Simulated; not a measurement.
Geometry relaxation of HfNH4Cl3O (part 1 of 2)

HfNH4Cl3O, computed with RHF/def2-SVP.

The input holds or restrains some coordinates. It belongs to a series of runs on one base structure; here: pulled along the bonds that form and break, towards end B. Figures and captions count atoms from 1; the log counts them from 0 in places.

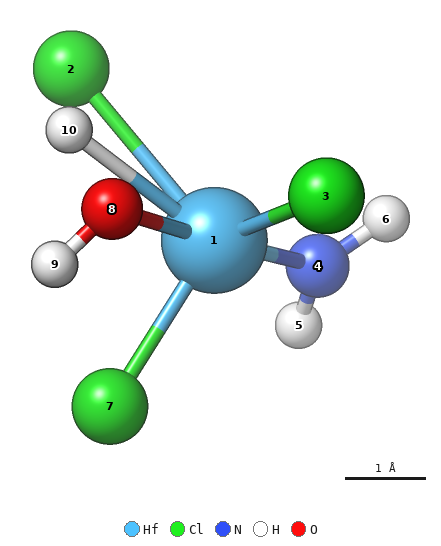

**Figure 1.** The input geometry (ball-and-stick view, seen at a tilt; atoms are numbered from 1 in the order of the input). Sticks mark near contacts. Bond lengths as drawn: Cl–Hf 2.52 to 2.87 Å, Hf–N 2.21 Å, Hf–O 2.37 Å, H–Hf 2.55 Å, H–N 1.06 Å and H–O 1.01 Å.

**The input**
```yaml
crystal:
  periodic: [false, false, false]
  atoms:
    - { symbol: Hf, position_ang: [0.0, 0.0, 0.0] }
    - { symbol: Cl, position_ang: [0.0, 0.0, 2.87] }
    - { symbol: Cl, position_ang: [2.3764, 0.0, -0.8392] }
    - { symbol: "N", position_ang: [-1.0409, 1.8034, -0.7359] }
    - { symbol: H, position_ang: [-2.061, 1.7482, -1.0186] }
    - { symbol: H, position_ang: [-0.5204, 2.7241, -0.8065] }
    - { symbol: Cl, position_ang: [-1.1869, -2.0563, -0.8392] }
    - { symbol: O, position_ang: [1.237, -1.8784, 0.7473] }
    - { symbol: H, position_ang: [0.6706, -2.7104, 0.6628] }
    - { symbol: H, position_ang: [0.8649, -1.3134, 2.002] }
basis:
  gaussian: { orbitals: def2-SVP }
hamiltonian:
  xc: hf
relax:
  f_tol: 0.15
  max_steps: 25
  restrain:
    - { distance: [0, 7], at: 2.07, k: 30.0 }
    - { distance: [9, 1], at: 1.37, k: 30.0 }
    - { distance: [0, 1], at: 3.72, k: 30.0 }
    - { distance: [9, 7], at: 2.21, k: 30.0 }
output:
  orbitals: {}
```

Command:
```bash
dft run input.yaml --threads 2 --pin off --max-ram 3072MiB --backend cpu --events-out ev --progress --plain --runs-dir out
```

**What the program printed**
```
The last accepted step is kept in [file] (removed where the run ends without a failure and the disk answers)
Engine: dft, x86_64-unknown-linux-gnu
Functional definition: HF
  exchange = exact_x
  correlation = 0
1382 factors; integrals over basis functions are off by at most 5.2e-4 eV
mean field evaluation 1: about -42367.4250 eV, gradient 5.3e1 eV
mean field evaluation 2: about -42367.5592 eV, gradient 5.3e1 eV
mean field evaluation 4: about -42374.5428 eV, gradient 3.1e0 eV
mean field evaluation 8: about -42374.6126 eV, gradient 3.3e-1 eV
mean field -42374.61336713 eV, -1557.2383186975 hartree, gradient 1.3e-5 eV, S^2 0.000000; 0 other end points of the search recorded, 0 dependent functions left out
the calculation of the forces begins
reference -42374.61336713 eV, -1557.2383186975 hartree; 41, 41 occupied and 93, 93 virtual orbitals, 1382 factors
relax step   1: F+E_penalty+E_count = -42374.61336713 eV  Δ(F+E_penalty+E_count) = +0.000e0 eV  max|allowed force component| = 4.474e0 eV/Å  E_restraint = 24.14537033 eV  max|allowed force component, restraints' pulls added| = 2.376e1 eV/Å  Δτ_max = 0.0000 Å  (40 SCF iters, accepted)
  distance Hf 0 - O 7 = 2.3700 Å
  distance H 9 - Cl 1 = 1.7962 Å
  distance Hf 0 - Cl 1 = 2.8700 Å
  distance H 9 - O 7 = 1.4255 Å
these checks for a lower state are left out or cut short: starts, cluster_reference, orbital_swaps, neighbouring_geometries, increment
1382 factors; integrals over basis functions are off by at most 2.7e-4 eV
mean field evaluation 16: about -42373.0354 eV, gradient 1.0e2 eV
mean field -42374.35121922 eV, -1557.2286849396 hartree, gradient 1.2e-5 eV, S^2 0.000000; 0 other end points of the search recorded, 0 dependent functions left out
[... from here on the field's lines of each further geometry are left out, up to the last ...]
relax step   2: F+E_penalty+E_count = -42374.35121922 eV  Δ(F+E_penalty+E_count) = +2.621e-1 eV  max|allowed force component| = 3.021e0 eV/Å  E_restraint = 10.27136197 eV  max|allowed force component, restraints' pulls added| = 1.817e1 eV/Å  Δτ_max = 0.1950 Å  (43 SCF iters, accepted)
relax step   3: F+E_penalty+E_count = -42374.76619913 eV  Δ(F+E_penalty+E_count) = -4.150e-1 eV  max|allowed force component| = 2.229e0 eV/Å  E_restraint = 2.92815291 eV  max|allowed force component, restraints' pulls added| = 9.136e0 eV/Å  Δτ_max = 0.1948 Å  (43 SCF iters, accepted)
relax step   4: F+E_penalty+E_count = -42375.64778301 eV  Δ(F+E_penalty+E_count) = -8.816e-1 eV  max|allowed force component| = 1.265e0 eV/Å  E_restraint = 0.21420893 eV  max|allowed force component, restraints' pulls added| = 3.093e0 eV/Å  Δτ_max = 0.1942 Å  (44 SCF iters, accepted)
relax step   5: F+E_penalty+E_count = -42376.50531666 eV  Δ(F+E_penalty+E_count) = -8.575e-1 eV  max|allowed force component| = 1.142e0 eV/Å  E_restraint = 0.04710729 eV  max|allowed force component, restraints' pulls added| = 8.169e-1 eV/Å  Δτ_max = 0.1946 Å  (44 SCF iters, accepted)
relax step   6: F+E_penalty+E_count = -42376.99272906 eV  Δ(F+E_penalty+E_count) = -4.874e-1 eV  max|allowed force component| = 1.236e0 eV/Å  E_restraint = 0.02923379 eV  max|allowed force component, restraints' pulls added| = 7.334e-1 eV/Å  Δτ_max = 0.1949 Å  (37 SCF iters, accepted)
relax step   7: F+E_penalty+E_count = -42377.28134527 eV  Δ(F+E_penalty+E_count) = -2.886e-1 eV  max|allowed force component| = 1.346e0 eV/Å  E_restraint = 0.03034858 eV  max|allowed force component, restraints' pulls added| = 6.763e-1 eV/Å  Δτ_max = 0.1949 Å  (37 SCF iters, accepted)
relax step   8: F+E_penalty+E_count = -42377.53180009 eV  Δ(F+E_penalty+E_count) = -2.505e-1 eV  max|allowed force component| = 1.346e0 eV/Å  E_restraint = 0.03596234 eV  max|allowed force component, restraints' pulls added| = 7.871e-1 eV/Å  Δτ_max = 0.1996 Å  (36 SCF iters, accepted)
relax step   9: F+E_penalty+E_count = -42377.70658793 eV  Δ(F+E_penalty+E_count) = -1.748e-1 eV  max|allowed force component| = 1.323e0 eV/Å  E_restraint = 0.04551680 eV  max|allowed force component, restraints' pulls added| = 3.301e-1 eV/Å  Δτ_max = 0.1949 Å  (38 SCF iters, accepted)
relax step  10: F+E_penalty+E_count = -42377.83050626 eV  Δ(F+E_penalty+E_count) = -1.239e-1 eV  max|allowed force component| = 1.240e0 eV/Å  E_restraint = 0.05973962 eV  max|allowed force component, restraints' pulls added| = 3.177e-1 eV/Å  Δτ_max = 0.1948 Å  (38 SCF iters, accepted)
relax step  11: F+E_penalty+E_count = -42377.88517375 eV  Δ(F+E_penalty+E_count) = -5.467e-2 eV  max|allowed force component| = 1.418e0 eV/Å  E_restraint = 0.05567865 eV  max|allowed force component, restraints' pulls added| = 2.367e-1 eV/Å  Δτ_max = 0.2000 Å  (38 SCF iters, accepted)
relax step  12: F+E_penalty+E_count = -42377.88610574 eV  Δ(F+E_penalty+E_count) = -9.320e-4 eV  max|allowed force component| = 2.074e0 eV/Å  E_restraint = 0.03614040 eV  max|allowed force component, restraints' pulls added| = 1.579e0 eV/Å  Δτ_max = 0.1952 Å  (38 SCF iters, accepted)
relax step  13: F+E_penalty+E_count = -42377.95195792 eV  Δ(F+E_penalty+E_count) = -6.585e-2 eV  max|allowed force component| = 1.834e0 eV/Å  E_restraint = 0.04111937 eV  max|allowed force component, restraints' pulls added| = 1.057e0 eV/Å  Δτ_max = 0.2000 Å  (38 SCF iters, accepted)
relax step  14: F+E_penalty+E_count = -42378.01746253 eV  Δ(F+E_penalty+E_count) = -6.550e-2 eV  max|allowed force component| = 1.629e0 eV/Å  E_restraint = 0.05143484 eV  max|allowed force component, restraints' pulls added| = 6.012e-1 eV/Å  Δτ_max = 0.1938 Å  (38 SCF iters, accepted)
relax step  15: F+E_penalty+E_count = -42378.08135532 eV  Δ(F+E_penalty+E_count) = -6.389e-2 eV  max|allowed force component| = 1.472e0 eV/Å  E_restraint = 0.05669094 eV  max|allowed force component, restraints' pulls added| = 2.686e-1 eV/Å  Δτ_max = 0.2000 Å  (37 SCF iters, accepted)
relax step  16: F+E_penalty+E_count = -42378.12461355 eV  Δ(F+E_penalty+E_count) = -4.326e-2 eV  max|allowed force component| = 1.398e0 eV/Å  E_restraint = 0.06007806 eV  max|allowed force component, restraints' pulls added| = 1.500e-1 eV/Å  Δτ_max = 0.2000 Å  (38 SCF iters, accepted)
relax step  17: F+E_penalty+E_count = -42378.11615241 eV  Δ(F+E_penalty+E_count) = +8.461e-3 eV  max|allowed force component| = 1.537e0 eV/Å  E_restraint = 0.05364086 eV  max|allowed force component, restraints' pulls added| = 7.244e-1 eV/Å  Δτ_max = 0.1927 Å  (38 SCF iters, rejected (line search))
relax step  18: F+E_penalty+E_count = -42378.13790739 eV  Δ(F+E_penalty+E_count) = -1.329e-2 eV  max|allowed force component| = 1.381e0 eV/Å  E_restraint = 0.06369134 eV  max|allowed force component, restraints' pulls added| = 1.981e-1 eV/Å  Δτ_max = 0.0940 Å  (40 SCF iters, accepted)
relax step  19: F+E_penalty+E_count = -42378.14772317 eV  Δ(F+E_penalty+E_count) = -9.816e-3 eV  max|allowed force component| = 1.355e0 eV/Å  E_restraint = 0.06587666 eV  max|allowed force component, restraints' pulls added| = 1.084e-1 eV/Å  Δτ_max = 0.1000 Å  (40 SCF iters, accepted)
relax step  20: F+E_penalty+E_count = -42378.15203612 eV  Δ(F+E_penalty+E_count) = -4.313e-3 eV  max|allowed force component| = 1.327e0 eV/Å  E_restraint = 0.06835081 eV  max|allowed force component, restraints' pulls added| = 3.508e-1 eV/Å  Δτ_max = 0.1451 Å  (38 SCF iters, accepted)
the calculation of the forces begins
reference -42378.15428737 eV, -1557.3684451164 hartree; 41, 41 occupied and 93, 93 virtual orbitals, 1384 factors
relax step  21: F+E_penalty+E_count = -42378.15428737 eV  Δ(F+E_penalty+E_count) = -2.251e-3 eV  max|allowed force component| = 1.351e0 eV/Å  E_restraint = 0.06719197 eV  max|allowed force component, restraints' pulls added| = 1.386e-1 eV/Å  Δτ_max = 0.0675 Å  (40 SCF iters, accepted)
```

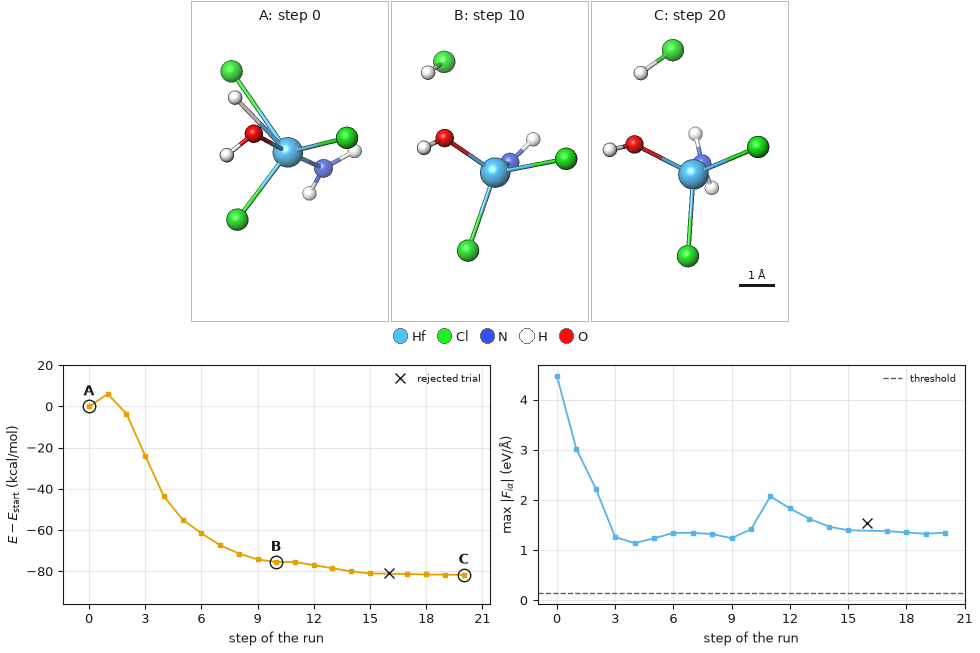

**Figure 2.** Frames of the restrained relaxation (ball-and-stick view, seen at a tilt) above the curves, on which the letters mark them (the first geometry is step 0 here and step 1 in the log).

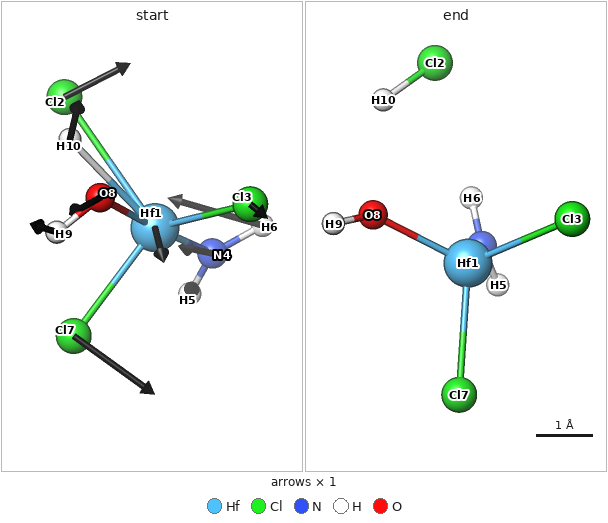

**Figure 3.** Before (left) and after (right) the restrained relaxation, at one scale (ball-and-stick view, seen at a tilt). The black arrows give the displacements, at true length. After 20 geometry steps the energy has fallen by 81.7 kcal/mol. Largest force component: 4.5 eV/Å at the start, 1.4 eV/Å at the end. The line search rejected the trial step at point 16 (counted from 0) and went back. Cl7 moves most after the best rigid fit: 1.81 Å. By element the largest moves are Cl 1.81 Å, H 1.80 Å, O 1.07 Å, Hf 0.87 Å, N 0.80 Å. Among the contacts that change: Hf1–Cl2 2.870 → 3.721 Å, Hf1–H10 2.546 → 3.301 Å, Cl2–H10 1.796 → 1.324 Å, Hf1–O8 2.370 → 2.022 Å. New bonds form: Cl2–H10 (1.80 → 1.32 Å). Bonds break: Hf1–Cl2 (2.87 → 3.72 Å). Among the angles that change: N4–Hf1–O8 176.6° → 111.1°, Cl3–Hf1–O8 67.2° → 110.0°, Cl7–Hf1–O8 72.8° → 109.5°. (Atoms are counted from 1 in the order of the input.)

```
  distance Hf 0 - O 7 = 2.0217 Å
  distance H 9 - Cl 1 = 1.3237 Å
  distance Hf 0 - Cl 1 = 3.7212 Å
  distance H 9 - O 7 = 2.2073 Å
1384 factors; integrals over basis functions are off by at most 1.1e-3 eV
mean field -42378.15428737 eV, -1557.3684451164 hartree, gradient 1.0e-5 eV, S^2 0.000000; 1 other end points of the search recorded, 0 dependent functions left out
the calculation of the forces begins
reference -42378.15428737 eV, -1557.3684451164 hartree; 41, 41 occupied and 93, 93 virtual orbitals, 1384 factors
Total energy: -42378.15428737 eV, -1557.3684451164 hartree
Atom 0 at     0.175357    -0.476508    -0.692269 Å, force     0.073089    -0.932933     1.107898 eV/Å
Atom 1 at     1.049717     0.863992     2.667159 Å, force    -0.269179    -1.351260    -0.081501 eV/Å
Atom 2 at     2.372214     0.235762    -1.323827 Å, force     0.007372    -0.005473    -0.019342 eV/Å
Atom 3 at    -1.026722     1.085757    -0.262158 Å, force    -0.072037    -0.015008     0.132071 eV/Å
Atom 4 at    -1.721986     1.474646    -0.878102 Å, force     0.041348     0.020367     0.020817 eV/Å
Atom 5 at    -1.058292     1.572278     0.621034 Å, force     0.017811    -0.031916    -0.138641 eV/Å
Atom 6 at    -0.846283    -1.561124    -2.549921 Å, force     0.007904    -0.000363    -0.018210 eV/Å
Atom 7 at     0.284310    -1.761188     0.865012 Å, force    -0.064077     0.992014    -1.087878 eV/Å
Atom 8 at     0.316906    -2.686824     1.045929 Å, force    -0.005890     0.011741     0.011970 eV/Å
Atom 9 at     0.794477    -0.429591     2.549845 Å, force     0.263659     1.312831     0.072816 eV/Å
Dipole moment:    -0.436695    -0.202643     0.406844 e Å
```

**Trajectory as extended XYZ (Å, eV, eV/Å), 21 frames, from step=1 to step=21**
```
10
Properties=species:S:1:pos:R:3:forces:R:3 step=1 energy=-42374.61337
Hf    0.0000    0.0000    0.0000    1.2154  -0.7471  -0.7001
Cl    0.0000    0.0000    2.8700    0.3679  -0.5619  -2.3901
Cl    2.3764    0.0000   -0.8392   -1.8008   1.3517  -0.0001
N    -1.0409    1.8034   -0.7359    1.0866  -1.9868   0.9224
H    -2.0610    1.7482   -1.0186    2.3213   0.9680   0.4338
H    -0.5204    2.7241   -0.8065   -1.8750  -1.7176  -0.1845
Cl   -1.1869   -2.0563   -0.8392   -0.0829   1.7974   0.1720
O     1.2370   -1.8784    0.7473   -4.0619   0.0976   4.4738
H     0.6706   -2.7104    0.6628    1.8517   2.3147   0.4054
H     0.8649   -1.3134    2.0020    0.9777  -1.5161  -3.1325
10
Properties=species:S:1:pos:R:3:forces:R:3 step=2 energy=-42374.35122
Hf    0.0504   -0.0643   -0.1770    1.0565  -1.0501   0.3702
Cl    0.0434   -0.0659    3.0020    1.2522  -1.8969  -2.6819
Cl    2.3611    0.0168   -0.8432   -0.6934   1.4575  -0.6275
N    -1.0277    1.7798   -0.7266    1.0085  -1.7155   0.3323
H    -2.0379    1.7560   -1.0138    1.9440   0.7249   0.4824
H    -0.5375    2.7058   -0.8077   -1.5214  -1.5155  -0.0416
Cl   -1.1908   -2.0394   -0.8405   -0.7122   1.1019  -0.4933
O     1.1995   -1.8612    0.6457   -3.0215   0.1623   2.7034
H     0.6814   -2.6998    0.6643    1.2778   1.6962  -0.0149
H     0.7979   -1.2108    2.1394   -0.5906   1.0352  -0.0292
10
Properties=species:S:1:pos:R:3:forces:R:3 step=3 energy=-42374.76620
Hf    0.0904   -0.1241   -0.2906    0.7238  -0.9545   0.6331
Cl    0.0778   -0.1196    3.0945    1.2743  -1.9073  -2.2290
Cl    2.3618    0.0386   -0.8582    0.2740   1.5277  -0.9749
N    -1.0130    1.7559   -0.7272    0.9634  -1.6030   0.1583
H    -2.0158    1.7632   -1.0068    1.5628   0.4672   0.4636
H    -0.5542    2.6877   -0.8067   -1.1353  -1.2986   0.0441
Cl   -1.2074   -2.0305   -0.8543   -1.2783   0.4720  -0.8856
O     1.1672   -1.8556    0.5339   -2.0632   0.7388   1.6627
H     0.6913   -2.6854    0.6598    0.6549   0.9457  -0.1942
H     0.7417   -1.1130    2.2983   -0.9765   1.6120   1.3221
10
Properties=species:S:1:pos:R:3:forces:R:3 step=4 energy=-42375.64778
Hf    0.1311   -0.1964   -0.4114    0.3436  -0.4051   0.5656
Cl    0.0990   -0.1491    3.2106    0.3652  -0.5306  -0.8263
Cl    2.3985    0.1222   -0.9211    0.4386   1.2051  -0.9547
N    -0.9717    1.6885   -0.7343    0.6993  -1.2136   0.0368
H    -1.9664    1.7570   -0.9834    0.9188  -0.0427   0.3849
H    -0.5734    2.6344   -0.7951   -0.3935  -0.9435   0.1497
Cl   -1.2949   -2.0210   -0.9204   -1.1598   0.2160  -0.9361
O     1.1036   -1.8130    0.4774   -1.2647   0.8129   1.1857
H     0.6992   -2.6606    0.6421    0.2657   0.4886  -0.1265
H     0.7148   -1.0450    2.4782   -0.2132   0.4130   0.5209
10
Properties=species:S:1:pos:R:3:forces:R:3 step=5 energy=-42376.50532
Hf    0.1534   -0.2256   -0.4597    0.6217  -0.9927   0.3267
Cl    0.0725   -0.1096    3.2446    0.6473  -0.8849  -0.8653
Cl    2.4090    0.2712   -1.0458   -0.1320   0.5935  -0.6064
N    -0.9086    1.5811   -0.7445    0.0470  -0.1995   0.1499
H    -1.9051    1.6914   -0.9311    0.4871  -0.3207   0.2512
H    -0.5481    2.5343   -0.7579    0.0632  -0.6087   0.1118
Cl   -1.4210   -1.9535   -1.0509   -0.2830   0.4615  -0.5944
O     1.0501   -1.7693    0.5554   -1.1417   0.6478   0.5922
H     0.6976   -2.6512    0.6379    0.2507   0.4616   0.0130
H     0.7400   -1.0516    2.5947   -0.5603   0.8422   0.6212
```

Cost: the run behind this (10 atoms in its input) took 1.7 min on 2 threads of Intel Xeon Platinum 8259CL (Skylake/Cascade Lake), with a peak memory of 0.36 GiB. The host was shared, and the program was a development build.
